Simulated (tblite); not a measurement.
# Frequency calculation of C9H9

- system: C9H9, multiplicity 2
- method: GFN2-xTB harmonic vibrations, gas phase (tblite 0.8.0)

It belongs to a series of runs on one base structure; here: H removed from sp2 C.

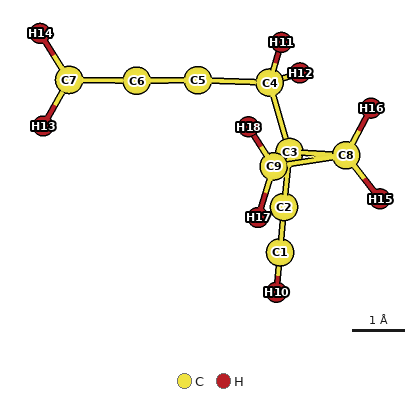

The structure (ball-and-stick view, seen at a tilt; atoms are numbered from 1 in the order of the input). Bond lengths as drawn: C–C 1.20 to 1.53 Å and C–H 1.05 to 1.10 Å.

**Input**
```
{"job": {"kind": "ir", "xc": "GFN2-xTB", "basis": "xTB"}, "charge": 0, "multiplicity": 2}
C     -0.982146     2.605986    -0.168775
C     -0.979281     1.415667    -0.302922
C     -0.972433    -0.003490    -0.491266
C      0.230893    -0.515067    -1.278935
C      1.460159    -0.316630    -0.546193
C      2.465410    -0.145536     0.127489
C      3.592947     0.036466     0.849430
C     -2.300853    -0.695473    -0.666533
C     -1.533038    -0.870007     0.606628
H     -0.984594     3.647206    -0.044620
H      0.102998    -1.580774    -1.496629
H      0.286490     0.020428    -2.235597
H      3.675193     0.859615     1.535724
H      4.423633    -0.639542     0.755357
H     -3.193087    -0.087704    -0.645124
H     -2.353519    -1.523548    -1.358072
H     -1.901724    -0.385401     1.497825
H     -1.045807    -1.815878     0.791517
```

The first line tells a small driver script what to run in tblite; the rest is the geometry in Å.

Hardware: 1 CPU thread, shared host.

Command:
```bash
OMP_NUM_THREADS=1 python <driver script> task.json out
```

**What the program printed**
```
mode    cm-1     km/mol
  1     -35.2      0.28
  2      31.1      0.02
  3      69.6      0.12
  4     143.2      0.10
  5     181.0      0.20
  6     188.2      2.14
  7     251.4      1.21
  8     289.6      0.40
  9     312.2      0.52
 10     337.0      0.03
 11     384.9      0.36
 12     457.0      1.92
 13     505.8      3.19
 14     642.0     35.06
 15     653.7     11.40
 16     667.6     18.88
 17     722.2      0.49
 18     798.6      0.11
 19     843.9      1.66
 20     884.0      8.69
 21     922.9      3.61
 22     935.2      0.82
 23     959.4      4.26
 24     963.4      9.23
 25    1043.3      0.75
 26    1065.2      1.80
 27    1077.3      1.74
 28    1143.9      0.29
 29    1148.5      0.18
 30    1260.2      3.01
 31    1265.3     10.32
 32    1317.5     10.16
 33    1369.3      0.61
 34    1417.8      7.13
 35    1428.6      5.31
 36    1436.8      1.23
 37    1480.7      1.08
 38    2211.1     12.12
 39    2283.3     15.67
 40    2896.8     27.74
 41    2934.9     36.92
 42    3083.3     26.33
 43    3087.8     14.65
 44    3094.5     18.06
 45    3104.4     16.78
 46    3109.7     48.57
 47    3129.1     23.38
 48    3399.9      3.73
```

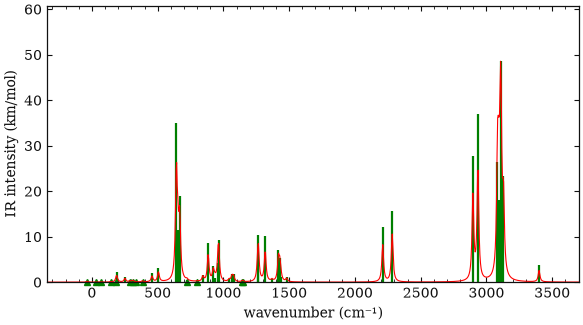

Harmonic infrared spectrum, unscaled: sticks (degenerate modes added up, dark ones marked on the axis) with a Lorentzian envelope of 16 cm⁻¹ full width, scaled to the tallest stick; imaginary modes are drawn at negative wavenumbers. 48 modes from 35i to 3400 cm⁻¹, 1 imaginary beyond 8i (35i cm⁻¹): not a clean minimum; so soft a mode can be a shallow saddle, an incomplete relaxation or noise of the force constants. The strongest line is at 3110 cm⁻¹ (49 km/mol).

**Summary**

- outcome: converged
- total energy: −643.1953 eV
- zero-point energy: 87.1090 kcal/mol
- wall time: 0.64 s
- peak memory: 0.18 GiB

Hardware: one thread of Arm Neoverse V1. The machine was shared with other jobs.
